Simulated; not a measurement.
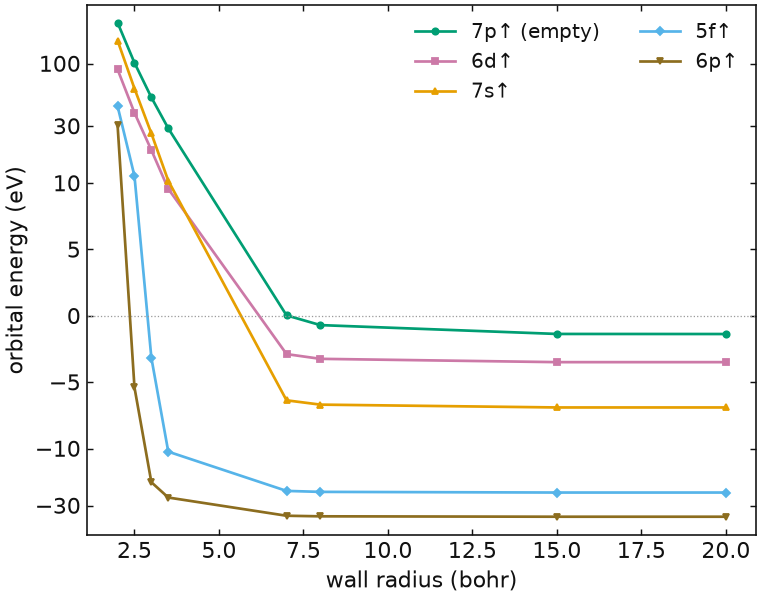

A free Db atom in the configuration [Rn] 5f14 6d3 7s2 (high spin). It is put inside a hard spherical wall of varying radius. Level of theory: scalar-relativistic Kohn-Sham, PBEsol, spin-polarised, spherical densities, finite nucleus. Computed with the in-house radial solver. The plot shows the outer orbital energies (spin up), on a scale that is linear within ±10 eV and logarithmic beyond.

**How do the levels move, and do any cross?**

The levels rise as the wall closes in: 6d↑ goes from −3.49 eV at 20 bohr to 89.3 eV at 2 bohr and passes zero between 7 and 3.5 bohr. On compression 6d↑ drops below 7s↑ between 7 and 3.5 bohr; the level of higher l rises less. The fastest to rise is 7p↑ (by 221.3 eV), the slowest 5f↑ (by 67.4 eV): the wall presses hardest on the most extended orbitals.

Time and hardware: 8 timed runs behind this took 0.33 to 0.37 s of wall time each (median 0.34 s), on one thread (processor not recorded).
